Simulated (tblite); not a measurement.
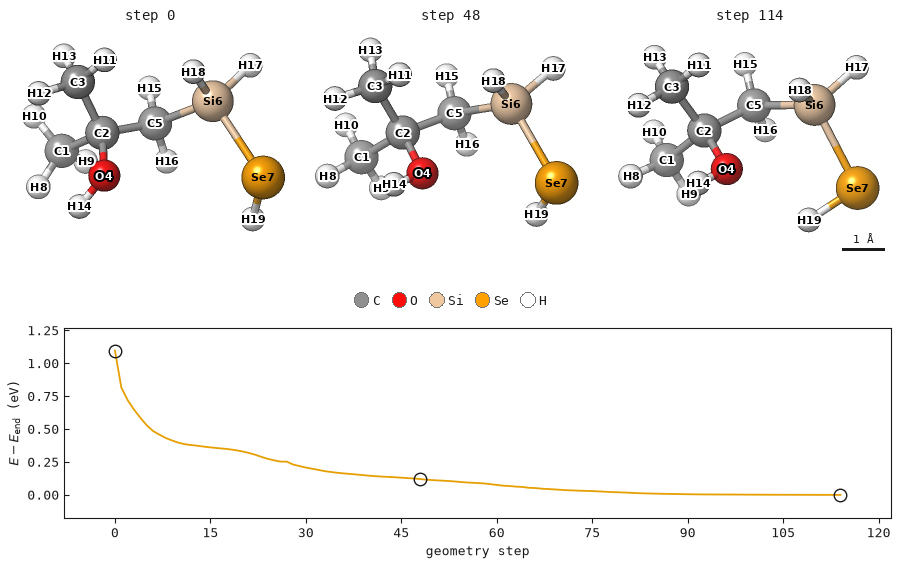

Frames of a relaxation of C4H12OSeSi, marked on the history of the run. Style: ball-and-stick. Shown at a tilt.

The calculation used GFN2-xTB geometry optimisation, gas phase in tblite 0.8.0. 

**What happens along the run?**

After 114 geometry steps the energy has fallen by 1.097 eV. The largest move after the best rigid fit is that of H19, 1.23 Å. By element the largest moves are H 1.23 Å, Se 0.66 Å, O 0.60 Å, C 0.47 Å, Si 0.11 Å. Among the contacts that change: O4–Si6 3.253 → 2.680 Å, Se7–H19 1.550 → 1.426 Å, C5–Si6 1.856 → 1.905 Å, C2–C5 1.482 → 1.527 Å. Bond angles that change, for instance: Si6–Se7–H19 105.4° → 95.7°, O4–C2–C5 113.5° → 104.5°, Si6–C5–H15 104.1° → 111.5°. Among other motions, groups turn about Si6–Se7 by about 70°, C2–O4 by about 65°, C1–C2 by about 50°. Cost: 0.81 s on 1 thread of Arm Neoverse V2, on a shared host. From step 0 to 48: H14 moves most (0.92 Å), energy −0.977 eV. From step 48 to 114: H19 moves most (0.90 Å), energy −0.120 eV.
